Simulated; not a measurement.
# Calculations on CH$_{5}$BFNO

## 1. Relaxation

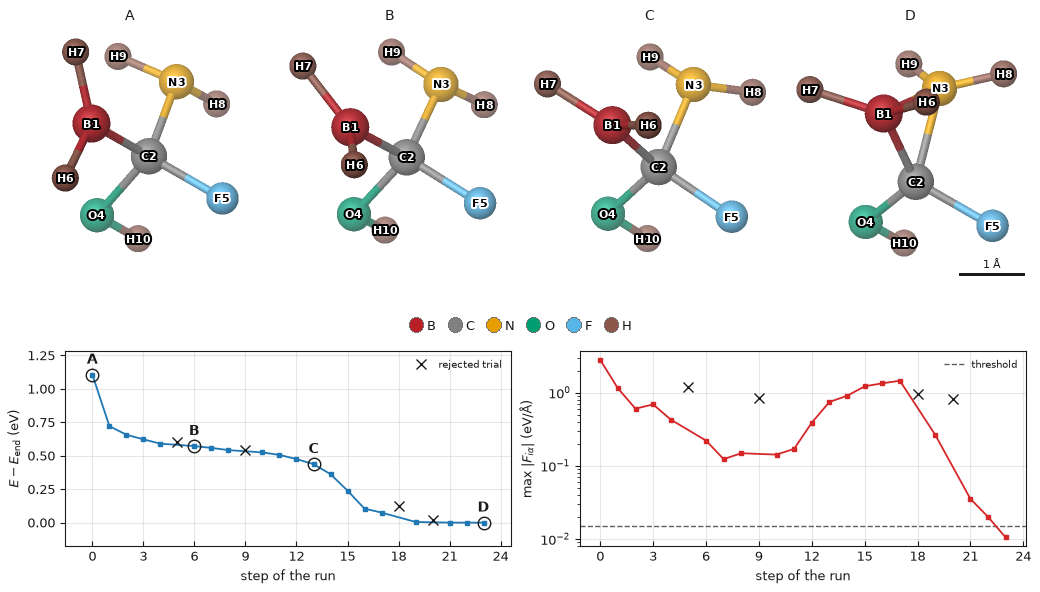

Frames of a relaxation of CH$_{5}$BFNO, marked on the history of the run. The picture is a ball-and-stick view, seen from a free direction.

The run was meant to prepare an end point of a later path (torsion) calculation, from a guessed geometry; whether the relaxed structure still is that end point isn't judged here.

Level of theory: RKS r2SCAN-D4/cc-pVDZ.

Input file:
```yaml
crystal:
  periodic: [false, false, false]
  atoms:
    - { symbol: B, position_ang: [-0.7997, 0.6089, 1.0494] }
    - { symbol: C, position_ang: [-0.1214, 0.1315, -0.2791] }
    - { symbol: "N", position_ang: [0.1207, -1.297, -0.1752] }
    - { symbol: O, position_ang: [1.1532, 0.8587, -0.4488] }
    - { symbol: F, position_ang: [-0.956, 0.3544, -1.3747] }
    - { symbol: H, position_ang: [-1.1613, 1.8053, 1.1266] }
    - { symbol: H, position_ang: [-1.0588, -0.084, 1.9322] }
    - { symbol: H, position_ang: [0.5586, -1.6231, -1.0861] }
    - { symbol: H, position_ang: [0.9207, -1.427, 0.5824] }
    - { symbol: H, position_ang: [1.427, 0.6212, -1.3238] }
basis:
  gaussian: { orbitals: cc-pVDZ }
hamiltonian:
  xc: r2scan
  dispersion: d4
relax:
  f_tol: 0.015
  max_steps: 40
```

Command:
```bash
dft run input.yaml --threads 2 --pin off --max-ram 3072MiB --backend cpu --events-out ev --progress --plain --runs-dir out
```

Question: Describe the path.

Answer: The atom that moves furthest after the best rigid fit is H6 (1.72 Å). By element the largest moves are H 1.72 Å, F 0.57 Å, N 0.45 Å, C 0.45 Å, B 0.33 Å, O 0.25 Å. Among the contacts that change: B1–N3 2.445 → 1.672 Å, C2–O4 1.477 → 1.358 Å, N3–H9 1.109 → 1.018 Å, C2–N3 1.453 → 1.532 Å. Bond angles that change, for instance: B1–C2–N3 108.1° → 65.6°, B1–C2–O4 108.7° → 125.3°, B1–C2–F5 111.0° → 121.8°. Among other motions, torsion angles change about C2–N3 by about 55°. The energy falls by 1.106 eV in 19 accepted moves (23 points after the start). The largest force component goes from 2.8 to 0.011 eV/Å. The line search rejected the trial steps at points 5, 9, 18, 20 of the run, counted from 0. The run took 24 s on 2 threads of AMD EPYC 9R45 96-Core Processor (Zen 5), on a shared host, peak memory 0.21 GiB. From step 0 to 6: H7 moves most (0.64 Å), energy −0.534 eV. From step 6 to 13: H6 moves most (0.77 Å), energy −0.135 eV. From step 13 to 23: H8 moves most (0.75 Å), energy −0.437 eV.

| step | E − E(0), eV | largest force component, eV/Å | note |
| --- | --- | --- | --- |
| 0 | 0.0000 | 2.7985 |  |
| 1 | -0.3847 | 1.1476 |  |
| 2 | -0.4487 | 0.6038 |  |
| 3 | -0.4834 | 0.6913 |  |
| 4 | -0.5156 | 0.4285 |  |
| 5 | -0.5020 | 1.1876 | rejected |
| 6 | -0.5336 | 0.2217 |  |
| 7 | -0.5473 | 0.1236 |  |
| 8 | -0.5637 | 0.1488 |  |
| 9 | -0.5619 | 0.8492 | rejected |
| 10 | -0.5808 | 0.1425 |  |
| 11 | -0.5999 | 0.1707 |  |
| 12 | -0.6305 | 0.3881 |  |
| 13 | -0.6686 | 0.7463 |  |
| 14 | -0.7435 | 0.9039 |  |
| 15 | -0.8665 | 1.2196 |  |
| 16 | -1.0014 | 1.3405 |  |
| 17 | -1.0304 | 1.4548 |  |
| 18 | -0.9847 | 0.9573 | rejected |
| 19 | -1.1007 | 0.2667 |  |
| 20 | -1.0879 | 0.8278 | rejected |
| 21 | -1.1057 | 0.0355 |  |
| 22 | -1.1059 | 0.0201 |  |
| 23 | -1.1060 | 0.0105 |  |

## 2. Relaxation

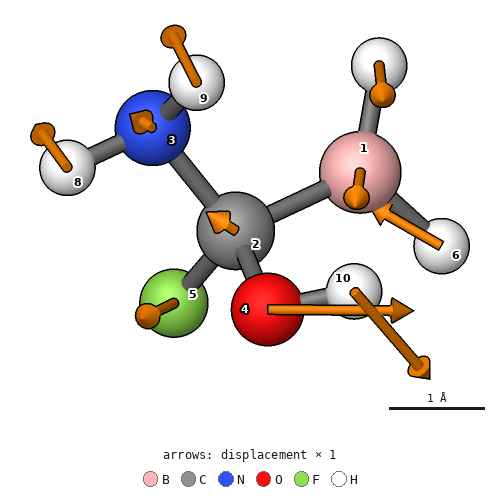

This is a relaxation of CH₅BFNO. The starting structure is drawn; orange arrows show the displacements, at their true length. The two geometries are superimposed by the best rigid fit.

Style: ball-and-stick. Shown at a tilt.

The run was meant to prepare an end point of a later path (torsion) calculation, from a guessed geometry; whether the relaxed structure still is that end point isn't judged here.

These are results of RKS r2SCAN-D4/cc-pVDZ, not measurements.

The input:
```yaml
crystal:
  periodic: [false, false, false]
  atoms:
    - { symbol: B, position_ang: [-0.7997, 0.6089, 1.0494] }
    - { symbol: C, position_ang: [-0.1214, 0.1315, -0.2791] }
    - { symbol: "N", position_ang: [0.1207, -1.297, -0.1752] }
    - { symbol: O, position_ang: [1.1532, 0.8587, -0.4488] }
    - { symbol: F, position_ang: [-0.956, 0.3544, -1.3747] }
    - { symbol: H, position_ang: [-1.1613, 1.8053, 1.1266] }
    - { symbol: H, position_ang: [-1.0588, -0.084, 1.9322] }
    - { symbol: H, position_ang: [0.5586, -1.6231, -1.0861] }
    - { symbol: H, position_ang: [0.9207, -1.427, 0.5824] }
    - { symbol: H, position_ang: [1.25878, 1.31265, 0.37569] }
basis:
  gaussian: { orbitals: cc-pVDZ }
hamiltonian:
  xc: r2scan
  dispersion: d4
relax:
  f_tol: 0.015
  max_steps: 40
```

Command:
```bash
dft run input.yaml --threads 2 --pin off --max-ram 3072MiB --backend cpu --events-out ev --progress --plain --runs-dir out
```

Question: What happened in the run?

Answer: The largest moves after the best rigid fit, 1.59 Å, are those of O4 and H10. By element the largest moves are H 1.59 Å, O 1.58 Å, F 1.23 Å, B 0.89 Å, C 0.44 Å, N 0.41 Å. Near-neighbour distances that change, for instance: C2–O4 1.477 → 2.559 Å, B1–O4 2.474 → 1.441 Å, C2–N3 1.453 → 1.317 Å, N3–H9 1.109 → 1.015 Å. New bonds form: B1–O4 (2.47 → 1.44 Å). Bonds break: C2–O4 (1.48 → 2.56 Å). Bond angles that change, for instance: C2–B1–H6 117.9° → 95.0°, C2–B1–H7 124.3° → 105.5°, B1–C2–N3 108.1° → 126.4°. Over 34 accepted moves (39 points after the start) the energy falls by 37.3 kcal/mol. Largest force component: 2.4 eV/Å at the start, 0.011 eV/Å at the end. The line search rejected the trial steps at points 16, 24, 25, 29, 32 of the run, counted from 0.

## 3. Path

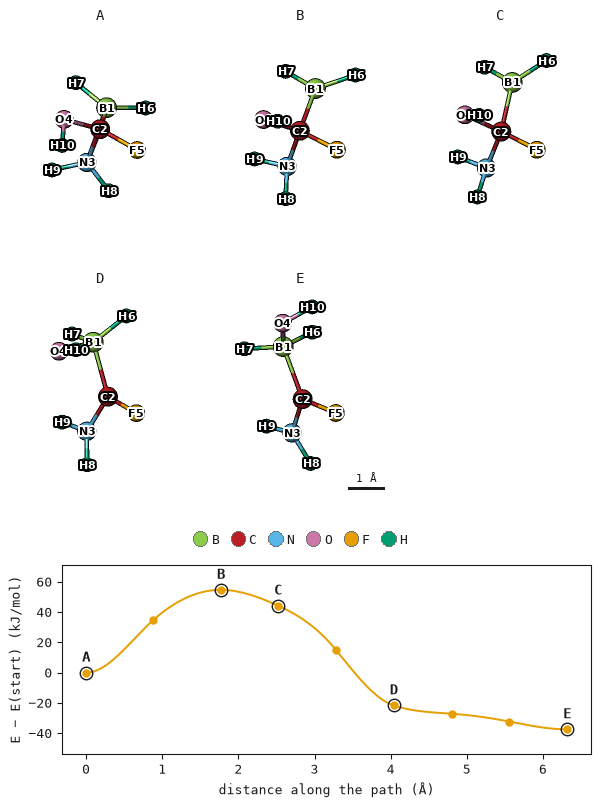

A nudged-elastic-band calculation for CH5BFNO. Images are numbered from 0 (start) to 8 (end). Frames A to E are images 0, 2, 3, 5, 8. Style: ball-and-stick. Shown from a free direction.

The calculation used RKS r2SCAN-D4/cc-pVDZ. Set-up: 7 movable images; climbing image; force threshold 0.05 eV/Å; iteration limit 60; starting path through a guess of the saddle point.

Describe the mechanism and the energy profile.

Answer. Breaking: C2–O4 (1.36 → 1.42 at the top → 2.56 Å). Forming: B1–O4 (2.59 → 2.51 at the top → 1.44 Å). The highest point, image 2, lies 54.7 kJ/mol above the start and 92.1 kJ/mol above the end; the end is at −37.4 kJ/mol relative to the start. The band converged in 15 iterations. The largest component of the band force went from 35 to 0.03 eV/Å. The climbing image converged on the top of the path. Its vibrational analysis gives 2 imaginary modes over 30i cm⁻¹, so it isn't confirmed as a transition state.

The run took 87 s on 2 threads of AMD EPYC 9R45 96-Core Processor (Zen 5), on a shared host, peak memory 0.18 GiB.
